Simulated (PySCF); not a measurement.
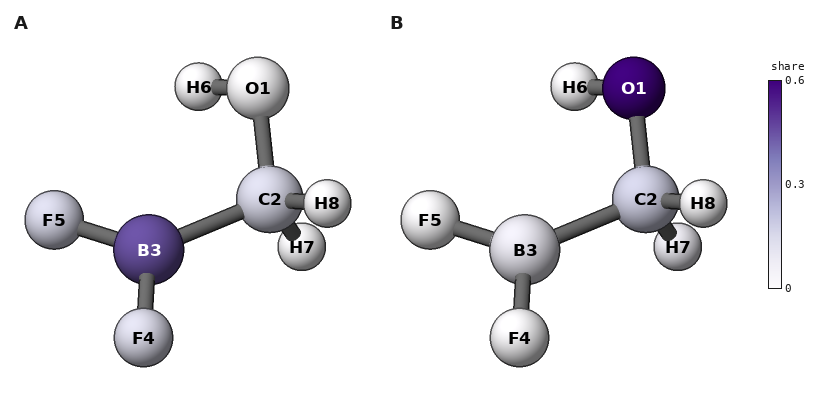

Each panel colours the atoms by their Löwdin share in one orbital (up to four of the largest shares; other atoms are shown as zero). Geometry: a frame of a GFN2-xTB molecular-dynamics simulation, not a minimum. Computed with PBE0/def2-SVPD (PySCF 2.14.0).

The panels show the HOMO, LUMO, in some order. Which is which?

A: LUMO, −0.26 eV; B3 0.45, F5 0.15, C2 0.14, F4 0.13
B: HOMO, −8.18 eV; O1 0.59, C2 0.17, B3 0.08, H7 0.07

Timing: the TDDFT PBE0/def2-SVPD run behind this (8 atoms in its input) took 15 s of wall time on one thread of Intel Xeon at 2.5 GHz, with a peak memory of 0.57 GiB. The host was shared with other jobs.
